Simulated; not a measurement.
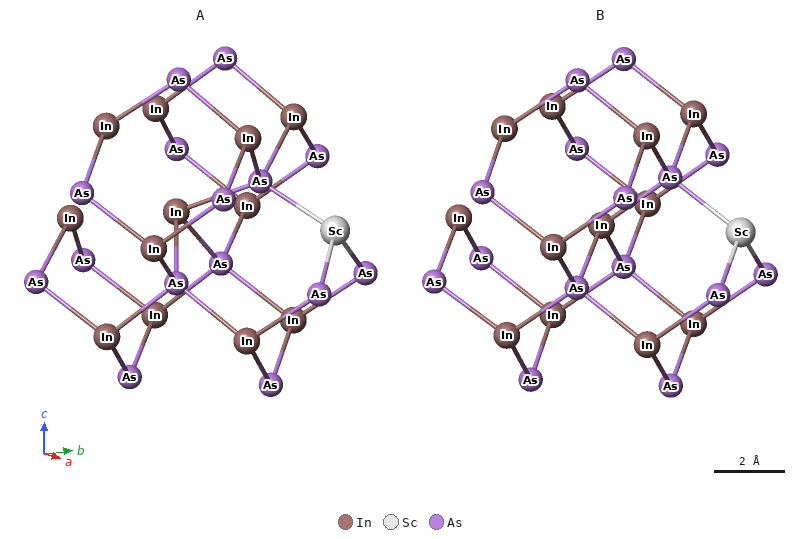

Two geometries of a defect cell of composition In31ScAs31, drawn at one scale. One is the start of a relaxation, the other its converged end. The picture is a ball-and-stick view of the atoms within 5.8 Å of the atom that moves most (axes of the cell of the calculation (origin shifted)), seen from a free direction.

These are results of DFT, PBEsol, PAW, plane waves, not measurements. Set-up: plane-wave cutoff 420 eV; k-point mesh 1 × 1 × 1; mesh shifted by (0.25, 0.25, 0.25); collinear spin; atoms relaxed in a fixed cell; force threshold 0.03 eV/Å; at most 80 steps.

> Which of the two is the end point?

Structure A is the relaxed one. The energy falls by 0.675 eV per cell of the calculation in 9 geometry steps. The largest force component goes from 0.71 to 0.024 eV/Å. The largest move is that of an In atom, 0.86 Å roughly along [−2 −2 1]. By element the largest moves are In 0.86 Å, As 0.33 Å, Sc 0.17 Å. The lattice vectors keep their values. Among the contacts that change: As–In 2.594 → 2.788 Å, As–In 2.574 → 2.767 Å, As–In 2.633 → 2.766 Å, As–In 2.683 → 2.608 Å. Among the angles between lasting bonds that change: As–In–As 111.3° → 89.5°, As–In–As 110.1° → 91.0°, In–As–Sc 109.1° → 128.1°. Cost: 18 s on 1 × NVIDIA GB200 with 8 threads of Arm Neoverse-V2, peak memory 2.4 GiB.
